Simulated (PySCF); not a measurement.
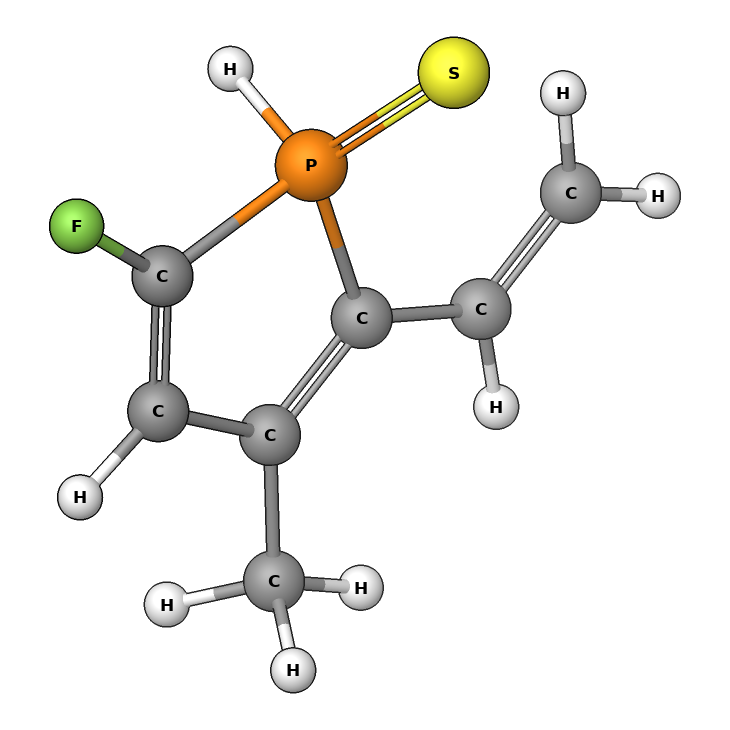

Ball-and-stick drawing of a structure. Multiple sticks mark multiple bonds (one Kekulé form).

What does the picture show?

Formula C₇H₈FPS. As SMILES it reads `C=CC1=C(C)C=C(F)[P@H]1=S`. Independent rings (smallest set): 1 of 5 members. Among its groups: alkene, C–F bond. This geometry has C1 symmetry. Coordination, clear cases only: 6 C trigonal planar; 1 C tetrahedral.

The parts below concern this one geometry. Atoms keep their numbers from picture to picture. Computed geometry: PBE0-D3(BJ)/def2-SVP optimisation. No frequency run is at hand to confirm it as a minimum.

NMR shielding

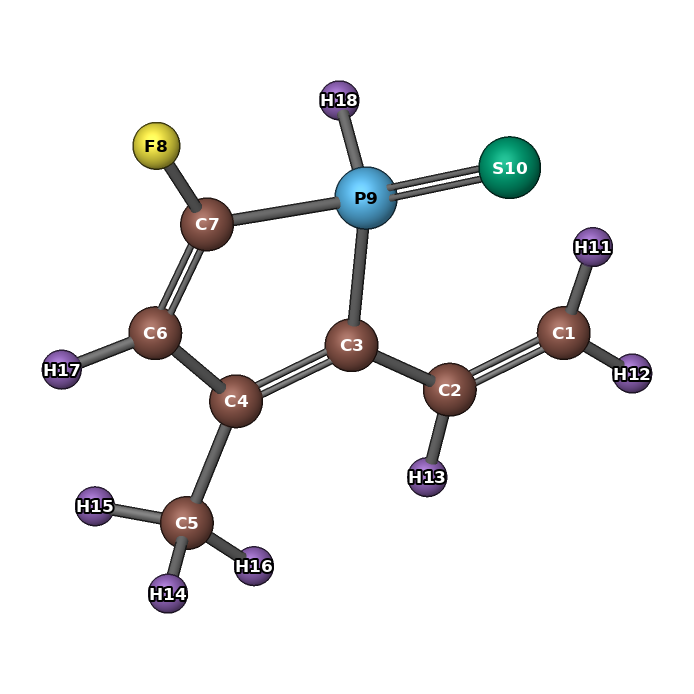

The questions are on isotropic NMR shieldings of the H atoms. No frequency run is at hand to confirm it as a minimum. Level of theory: GIAO PBE0/pcSseg-1 NMR shielding, non-relativistic, IEF-PCM water (PySCF 2.14.0).

> Which H atom is the most shielded (lowest chemical shift)?

H14, H15 (29.21 ppm).

> Which H atom is the least shielded (highest chemical shift)?

H18 (23.47 ppm).

> How wide is the range of H shifts?

5.74 ppm.

List the isotropic NMR shieldings of the H atoms.

| atom | σ (ppm) |
| --- | --- |
| H11 | 24.91 |
| H12 | 25.61 |
| H13 | 24.25 |
| H14 | 29.21 |
| H15 | 29.21 |
| H16 | 28.72 |
| H17 | 24.81 |
| H18 | 23.47 |

Levels of theory compared

No frequency run is at hand to confirm it as a minimum. Program: PySCF 2.14.0.

At this fixed geometry, give HOMO–LUMO gap (eV) at these levels: CAM-B3LYP/def2-SVPD; PBE0/pcSseg-1; PBE0/pcSseg-1 in chloroform (IEF-PCM); PBE0/pcSseg-1 in water (IEF-PCM); WP04/pcSseg-1.

| level | HOMO–LUMO gap (eV) |
| --- | --- |
| CAM-B3LYP/def2-SVPD | 6.49 |
| PBE0/pcSseg-1 | 4.26 |
| PBE0/pcSseg-1 in chloroform (IEF-PCM) | 4.28 |
| PBE0/pcSseg-1 in water (IEF-PCM) | 4.29 |
| WP04/pcSseg-1 | 3.38 |

Charges

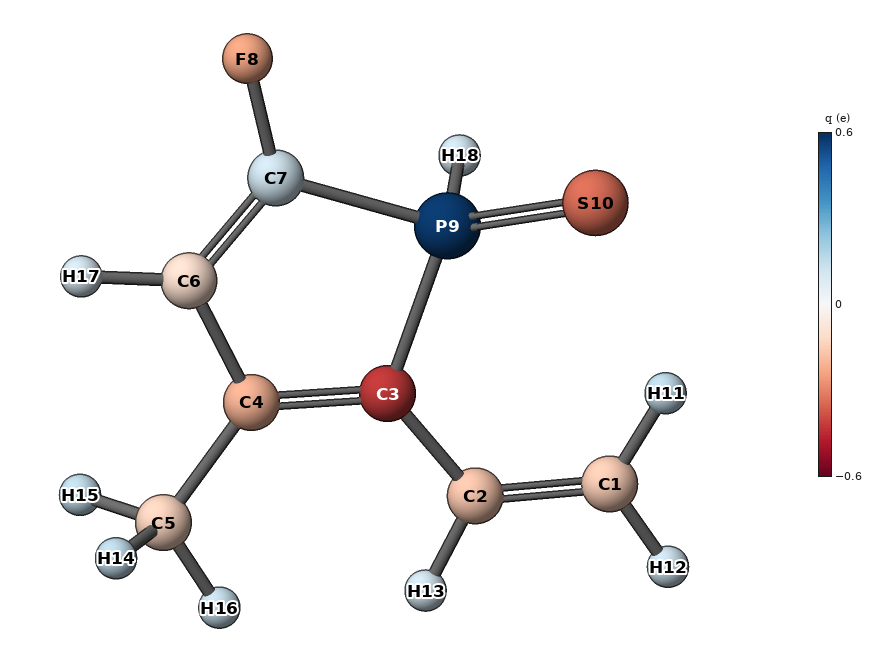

Atoms are coloured by their Mulliken charges. No frequency run is at hand to confirm it as a minimum. Method: PBE0/pcSseg-1, gas phase (PySCF 2.14.0).

> Which atom carries the highest charge (most positive or least negative)?

P9 (0.57 e).

> And the lowest?

C3 (−0.42 e).

Give the Mulliken charges atom by atom.

| atom | value (e) |
| --- | --- |
| C1 | −0.15 |
| C2 | −0.16 |
| C3 | −0.42 |
| C4 | −0.20 |
| C5 | −0.13 |
| C6 | −0.09 |
| C7 | 0.12 |
| F8 | −0.23 |
| P9 | 0.57 |
| S10 | −0.33 |
| H11 | 0.15 |
| H12 | 0.13 |
| H13 | 0.11 |
| H14 | 0.15 |
| H15 | 0.14 |
| H16 | 0.14 |
| H17 | 0.11 |
| H18 | 0.12 |

Mulliken values depend strongly on the basis set and can even reverse the polarity of a bond.

Wall-clock times with 18 atoms in the input: WP04/pcSseg-1 NMR shielding, 42 s; PBE0/pcSseg-1 NMR shielding (3 runs), 41 to 51 s each; PBE0-D3(BJ)/def2-SVP geometry optimisation, 2.5 min; TDDFT CAM-B3LYP/def2-SVPD, 9.8 min. They ran on one thread of Intel Xeon Platinum 8488C. Each time covers all that its run computed. The hosts were shared, so the times are rough.
